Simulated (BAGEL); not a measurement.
**One shape, several levels: singlet BCl2O−**

Aim: a comparison of 6 runs (HF/3-21G, HF/aug-cc-pVDZ, B3LYP/6-31G*, B3LYP/aug-cc-pVDZ, PBE0/aug-cc-pVDZ, RI-MP2/aug-cc-pVDZ) of singlet BCl2O−. 

The results are computed with BAGEL 1.2.2.

1 further run of the same task is left out (set aside as unsound or not needed).

### 1 The molecule

BCl2O−: 4 atoms, total charge -1, spin state singlet. As SMILES of the parent species, `[O]B(Cl)Cl`. The coordinates come from a PBE0-D4/def2-TZVP relaxation. That shape belongs to the parent species and isn't relaxed for this state.

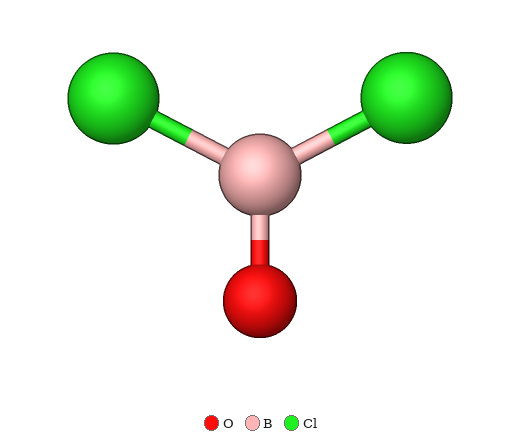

The structure, seen from a chosen angle (oxygen red, boron pink, chlorine green).

### 2 The energy at HF/3-21G (density fitting with qzvpp-jkfit) (run 1)

hf.json reads:

```json
{ "bagel": [

{
  "title": "molecule",
  "basis": "3-21g",
  "df_basis": "qzvpp-jkfit",
  "angstrom": "true",
  "geometry": [
    { "atom": "O", "xyz": [    0.159300,   -1.173100,   -0.780100 ] },
    { "atom": "B", "xyz": [    0.021500,   -0.075700,   -0.045700 ] },
    { "atom": "Cl", "xyz": [   -1.514200,    0.187800,    0.737800 ] },
    { "atom": "Cl", "xyz": [    1.388900,    1.000900,    0.067700 ] }
  ]
},
{ "title": "hf", "charge": -1 },
{ "title": "print", "file": "orbitals.molden", "orbitals": "true" }

]}
```

Command:

```console
$ BAGEL_NUM_THREADS=1 BAGEL hf.json > hf.out
```

Standard output:

```text
* using 1 threads per process

  ===============================================================
  ===============================================================

  *** Geometry ***

  { "atom" : "O", "xyz" : [      0.301033,     -2.216838,     -1.474175 ] },
  { "atom" : "B", "xyz" : [      0.040629,     -0.143052,     -0.086360 ] },
  { "atom" : "Cl", "xyz" : [     -2.861423,      0.354891,      1.394240 ] },
  { "atom" : "Cl", "xyz" : [      2.624641,      1.891427,      0.127934 ] },

  Number of auxiliary basis functions:      408

  Since a DF basis is specified, we compute 2- and 3-index integrals:
    o Being stored without compression. Storage requirement is 0.006 GB

  Number of basis functions:       44
  Number of electrons      :       47

    * METHOD: MOLECULE                             0.11

  *** RHF ***

  === Nuclear Repulsion ===
   171.6145203464

      * DIIS with orbital gradients will be used.

  === RHF iteration (3-21g) ===
      0      -1013.52108597          0.03392704           0.03
      1      -1013.60154971          0.03088902           0.02
      2      -1013.73465608          0.00177863           0.02
      3      -1013.73592575          0.00068546           0.03
      4      -1013.73615953          0.00027794           0.03
      5      -1013.73621622          0.00008931           0.02
      6      -1013.73622205          0.00001651           0.02
      7      -1013.73622219          0.00000410           0.02
      8      -1013.73622219          0.00000115           0.02
      9      -1013.73622219          0.00000029           0.02
     10      -1013.73622219          0.00000007           0.02
     11      -1013.73622219          0.00000003           0.02
     12      -1013.73622219          0.00000001           0.03
     13      -1013.73622219          0.00000001           0.03
    * SCF iteration converged.

    * Permanent dipole moment:
           (    0.128740,    -1.025283,    -0.686133) a.u.

    * METHOD: HF                                   0.43

    * METHOD: PRINT                                0.01

  ===============================================================
```

Wall time 0.66 s (1 thread of Arm Neoverse V1, shared host).

### 3 A single-point energy at HF/aug-cc-pVDZ (density fitting with qzvpp-jkfit) (run 2)

input.json reads:

```json
{ "bagel": [

{
  "title": "molecule",
  "basis": "aug-cc-pvdz.json",
  "df_basis": "qzvpp-jkfit",
  "angstrom": "true",
  "geometry": [
    { "atom": "O", "xyz": [    0.159300,   -1.173100,   -0.780100 ] },
    { "atom": "B", "xyz": [    0.021500,   -0.075700,   -0.045700 ] },
    { "atom": "Cl", "xyz": [   -1.514200,    0.187800,    0.737800 ] },
    { "atom": "Cl", "xyz": [    1.388900,    1.000900,    0.067700 ] }
  ]
},
{ "title": "hf", "charge": -1 },
{ "title": "print", "file": "orbitals.molden", "orbitals": "true" }

]}
```

The basis set aug-cc-pVDZ is read from a file made from the Basis Set Exchange's data (not shown).

Command:

```console
$ BAGEL_NUM_THREADS=1 BAGEL input.json > input.out
```

Standard output:

```text
* using 1 threads per process

  ===============================================================
  ===============================================================

  *** Geometry ***

  { "atom" : "O", "xyz" : [      0.301033,     -2.216838,     -1.474175 ] },
  { "atom" : "B", "xyz" : [      0.040629,     -0.143052,     -0.086360 ] },
  { "atom" : "Cl", "xyz" : [     -2.861423,      0.354891,      1.394240 ] },
  { "atom" : "Cl", "xyz" : [      2.624641,      1.891427,      0.127934 ] },

  Number of auxiliary basis functions:      408

  Since a DF basis is specified, we compute 2- and 3-index integrals:
    o Being stored without compression. Storage requirement is 0.033 GB

  Number of basis functions:      100
  Number of electrons      :       47

    * METHOD: MOLECULE                             0.18

  *** RHF ***

  === Nuclear Repulsion ===
   171.6145203464

      * DIIS with orbital gradients will be used.

  === RHF iteration (aug-cc-pvdz.json) ===
      0      -1018.33928122          0.02040777           0.07
      1      -1018.40037575          0.02363082           0.07
      2      -1018.72582280          0.00227607           0.07
      3      -1018.73019668          0.00094304           0.07
      4      -1018.73105406          0.00028574           0.07
      5      -1018.73114811          0.00011939           0.07
      6      -1018.73117545          0.00005017           0.07
      7      -1018.73118107          0.00000889           0.07
      8      -1018.73118121          0.00000270           0.07
      9      -1018.73118122          0.00000125           0.07
     10      -1018.73118122          0.00000028           0.07
     11      -1018.73118122          0.00000007           0.07
     12      -1018.73118122          0.00000003           0.07
     13      -1018.73118122          0.00000002           0.07
     14      -1018.73118122          0.00000001           0.07
    * SCF iteration converged.

    * Permanent dipole moment:
           (    0.164080,    -1.306749,    -0.874507) a.u.

    * METHOD: HF                                   1.17

    * METHOD: PRINT                                0.02

  ===============================================================
```

Run time: 1.5 s. Hardware: 1 thread of Arm Neoverse V1, shared host; peak memory 0.12 GiB.

Run 3 isn't shown in full; the table further down has it.

### 4 A single-point energy at B3LYP/aug-cc-pVDZ (density fitting with qzvpp-jkfit) (run 4)

dft.json reads:

```json
{ "bagel" : [

{
  "title" : "molecule",
  "basis" : "aug-cc-pvdz.json",
  "df_basis" : "qzvpp-jkfit",
  "angstrom" : true,
  "geometry" : [
    { "atom" : "O", "xyz" : [       0.159300,      -1.173100,      -0.780100 ] },
    { "atom" : "B", "xyz" : [       0.021500,      -0.075700,      -0.045700 ] },
    { "atom" : "Cl", "xyz" : [      -1.514200,       0.187800,       0.737800 ] },
    { "atom" : "Cl", "xyz" : [       1.388900,       1.000900,       0.067700 ] }
  ]
},

{
  "title" : "ks",
  "xc_func" : "b3lyp",
  "charge" : -1
},

{
  "title" : "print",
  "file" : "orbitals.molden",
  "orbitals" : true
}

]}
```

The basis set aug-cc-pVDZ is read from a file made from the Basis Set Exchange's data (not shown).

Command:

```console
$ BAGEL_NUM_THREADS=1 BAGEL dft.json > dft.out
```

Standard output:

```text
* using 1 threads per process

  ===============================================================
  ===============================================================

  *** Geometry ***

  { "atom" : "O", "xyz" : [      0.301033,     -2.216838,     -1.474175 ] },
  { "atom" : "B", "xyz" : [      0.040629,     -0.143052,     -0.086360 ] },
  { "atom" : "Cl", "xyz" : [     -2.861423,      0.354891,      1.394240 ] },
  { "atom" : "Cl", "xyz" : [      2.624641,      1.891427,      0.127934 ] },

  Number of auxiliary basis functions:      408

  Since a DF basis is specified, we compute 2- and 3-index integrals:
    o Being stored without compression. Storage requirement is 0.033 GB

  Number of basis functions:      100
  Number of electrons      :       47

    * METHOD: MOLECULE                             0.18

  *** Kohn-Sham DFT ***

    * Removing 6653 points whose weight is below 1.00e-10
    * Grid points: 52971

  === Nuclear Repulsion ===
   171.6145203464

       - DIIS with orbital gradients will be used.

  === KS iteration (b3lyp / aug-cc-pvdz.json) ===
      0      -1001.51753376          0.07799779           0.25
      1       -982.95874647          0.12423256           0.24
      2       -992.62196520          0.10122764           0.24
      3      -1014.59360628          0.09083823           0.24
      4      -1020.39921735          0.02505188           0.24
      5      -1020.25650518          0.02430946           0.24
      6      -1020.44225694          0.01945995           0.24
      7      -1020.53266953          0.01624076           0.24
      8      -1020.67360500          0.00878836           0.24
      9      -1020.71734463          0.00161210           0.24
     10      -1020.71834477          0.00066707           0.25
     11      -1020.71861111          0.00010893           0.24
     12      -1020.71861740          0.00003205           0.24
     13      -1020.71861808          0.00000502           0.24
     14      -1020.71861810          0.00000094           0.24
     15      -1020.71861810          0.00000024           0.24
     16      -1020.71861810          0.00000005           0.24
     17      -1020.71861810          0.00000003           0.24
     18      -1020.71861810          0.00000001           0.24
    * SCF iteration converged.

    * Permanent dipole moment:
           (    0.144715,    -1.152707,    -0.771418) a.u.

    * METHOD: KS                                   4.89

    * METHOD: PRINT                                0.02

  ===============================================================
```

It took 5.4 s on 1 thread of Arm Neoverse V1, shared host; peak memory 0.28 GiB.

Run 5 isn't shown in full; the table further down has it.

### 5 A single-point energy at RI-MP2/aug-cc-pVDZ (density fitting with qzvpp-jkfit) (run 6)

mp2.json reads:

```json
{ "bagel" : [

{
  "title" : "molecule",
  "basis" : "aug-cc-pvdz.json",
  "df_basis" : "qzvpp-jkfit",
  "angstrom" : true,
  "geometry" : [
    { "atom" : "O", "xyz" : [       0.159300,      -1.173100,      -0.780100 ] },
    { "atom" : "B", "xyz" : [       0.021500,      -0.075700,      -0.045700 ] },
    { "atom" : "Cl", "xyz" : [      -1.514200,       0.187800,       0.737800 ] },
    { "atom" : "Cl", "xyz" : [       1.388900,       1.000900,       0.067700 ] }
  ]
},

{ "title" : "hf", "charge" : -1 },

{ "title" : "mp2", "charge" : -1, "ncore" : 12 }

]}
```

The basis set aug-cc-pVDZ is read from a file made from the Basis Set Exchange's data (not shown).

Command:

```console
$ BAGEL_NUM_THREADS=1 BAGEL mp2.json > mp2.out
```

Standard output:

```text
* using 1 threads per process

  ===============================================================
  ===============================================================

  *** Geometry ***

  { "atom" : "O", "xyz" : [      0.301033,     -2.216838,     -1.474175 ] },
  { "atom" : "B", "xyz" : [      0.040629,     -0.143052,     -0.086360 ] },
  { "atom" : "Cl", "xyz" : [     -2.861423,      0.354891,      1.394240 ] },
  { "atom" : "Cl", "xyz" : [      2.624641,      1.891427,      0.127934 ] },

  Number of auxiliary basis functions:      408

  Since a DF basis is specified, we compute 2- and 3-index integrals:
    o Being stored without compression. Storage requirement is 0.033 GB

  Number of basis functions:      100
  Number of electrons      :       47

    * METHOD: MOLECULE                             0.18

  *** RHF ***

  === Nuclear Repulsion ===
   171.6145203464

      * DIIS with orbital gradients will be used.

  === RHF iteration (aug-cc-pvdz.json) ===
      0      -1018.33928122          0.02040777           0.07
      1      -1018.40037575          0.02363082           0.07
      2      -1018.72582280          0.00227607           0.08
      3      -1018.73019668          0.00094304           0.07
      4      -1018.73105406          0.00028574           0.07
      5      -1018.73114811          0.00011939           0.07
      6      -1018.73117545          0.00005017           0.07
      7      -1018.73118107          0.00000889           0.07
      8      -1018.73118121          0.00000270           0.07
      9      -1018.73118122          0.00000125           0.07
     10      -1018.73118122          0.00000028           0.07
     11      -1018.73118122          0.00000007           0.07
     12      -1018.73118122          0.00000003           0.07
     13      -1018.73118122          0.00000002           0.07
     14      -1018.73118122          0.00000001           0.07
    * SCF iteration converged.

    * Permanent dipole moment:
           (    0.164080,    -1.306749,    -0.874507) a.u.

    * METHOD: HF                                   1.18

  *** RHF ***

  === Nuclear Repulsion ===
   171.6145203464

      * DIIS with orbital gradients will be used.

  === RHF iteration (aug-cc-pvdz.json) ===
      0      -1018.73118122          0.00000000           0.06
    * SCF iteration converged.

    * Permanent dipole moment:
           (    0.164080,    -1.306748,    -0.874507) a.u.

  === DF-MP2 calculation ===

    * freezing 12 orbitals
    * 3-index integral transformation done
    * assembly done

      MP2 correlation energy:   -0.5918548872      0.04

      MP2 total energy:       -1019.3230361042

    * METHOD: MP2                                  0.18

  ===============================================================
```

Run time: 1.7 s. Hardware: 1 thread of Arm Neoverse V1, shared host; peak memory 0.12 GiB.

### 6 The series

| run | level | frozen core orbitals | energy (Eh) | HOMO energy (eV) | LUMO energy (eV) | HOMO–LUMO gap (eV) | wall time |
| --- | --- | --- | --- | --- | --- | --- | --- |
| 1 | HF/3-21G (density fitting with qzvpp-jkfit) | – | -1013.736222 | -4.92 | 11.08 | 16.00 | 0.66 s |
| 2 | HF/aug-cc-pVDZ (density fitting with qzvpp-jkfit) | – | -1018.731181 | -5.23 | 4.58 | 9.81 | 1.5 s |
| 3 | B3LYP/6-31G* (density fitting with qzvpp-jkfit, spherical functions) | – | -1020.628679 | -0.26 | 6.81 | 7.08 | 2.8 s |
| 4 | B3LYP/aug-cc-pVDZ (density fitting with qzvpp-jkfit) | – | -1020.718618 | -1.13 | 3.41 | 4.54 | 5.4 s |
| 5 | PBE0/aug-cc-pVDZ (density fitting with qzvpp-jkfit) | – | -1020.272458 | -1.38 | 3.62 | 5.00 | 5.1 s |
| 6 | RI-MP2/aug-cc-pVDZ (density fitting with qzvpp-jkfit) | 12 | -1019.323036 | – | – | – | 1.7 s |

### 7 What came out

| quantity | value |
| --- | --- |
| run 6: total energy | -1019.32304 Eh |
| run 6: correlation energy (12 core orbitals frozen) | -591.9 mEh |

Over runs 1, 2, 3, 4, 5 the HOMO–LUMO gap runs from 4.54 eV (B3LYP/aug-cc-pVDZ) to 16.00 eV (HF/3-21G). The two ends differ in method and basis. The empty levels of an anion lie above zero and hang on the basis. Totals of different functionals can't be ranked against each other. All runs together took 17 s, the longest 5.4 s.
